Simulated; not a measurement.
# Run report: CAlClFN, single-point calculation

- system: CAlClFN
- method: r2SCAN/def2-SVP, RKS

The geometry was optimised with wB97X-V/def2-SVP.

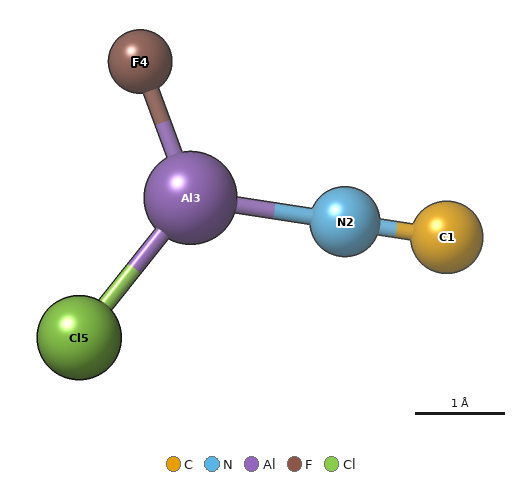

*The input geometry (ball-and-stick view, seen at a tilt; atoms are numbered from 1 in the order of the input). Sticks mark near contacts.*

Bond lengths as drawn: Al–Cl 2.06 Å, Al–F 1.65 Å, Al–N 1.79 Å and C–N 1.18 Å.

The input
```yaml
crystal:
  periodic: [false, false, false]
  atoms:
    - {symbol: C, position_ang: [-1.035274, -0.296477, 1.430914]}
    - {symbol: N, position_ang: [-0.342549, -0.157278, 0.483430]}
    - {symbol: Al, position_ang: [0.707170, 0.053350, -0.951946]}
    - {symbol: F, position_ang: [1.374065, -1.291924, -1.632190]}
    - {symbol: Cl, position_ang: [1.064688, 1.929628, -1.730408]}
basis:
  gaussian:
    orbitals: def2-SVP
total_charge: 0
hamiltonian:
  xc: {name: r2SCAN}
```

Command:
```bash
dft run job.yaml --threads 1 --pin off --max-ram 3480MiB --events-out events.jsonl --progress --plain --runs-dir runs
```

The program's output
```
Functional definition: r2SCAN
  name "r2SCAN"
  parameter k0 = 0.174
  parameter k1 = 0.065
  parameter a1 = 4.9479
  exchange = r2scan_x(k0 = k0, k1 = k1, a1 = a1)
  correlation = r2scan_c
866 factors; their error is unknown
mean field evaluation 1: about -24347.2658 eV, gradient 5.4e1 eV
mean field evaluation 2: about -24335.6781 eV, gradient 9.6e1 eV
mean field evaluation 4: about -24352.8420 eV, gradient 6.5e0 eV
mean field evaluation 8: about -24352.9413 eV, gradient 1.1e-1 eV
mean field evaluation 16: about -24352.8892 eV, gradient 2.8e-5 eV
mean field -24352.88920255 eV, -894.9521712125 hartree, gradient 2.8e-5 eV, S^2 0.000000; 0 other end points of the search recorded, 0 dependent functions left out
reference -24352.88921277 eV, -894.9521715880 hartree; 26, 26 occupied and 52, 52 virtual orbitals, 866 factors
Total energy: -24352.88921277 eV, -894.9521715880 hartree
```

Results in brief

- outcome: converged
- total energy: −894.952172 hartree
- basis functions: 78
- SCF solution under orbital rotations: stable
- hardware: 1 thread of Arm Neoverse V1, 24 GiB of memory available, shared host
- wall time: 3.9 s
- peak memory: 0.12 GiB
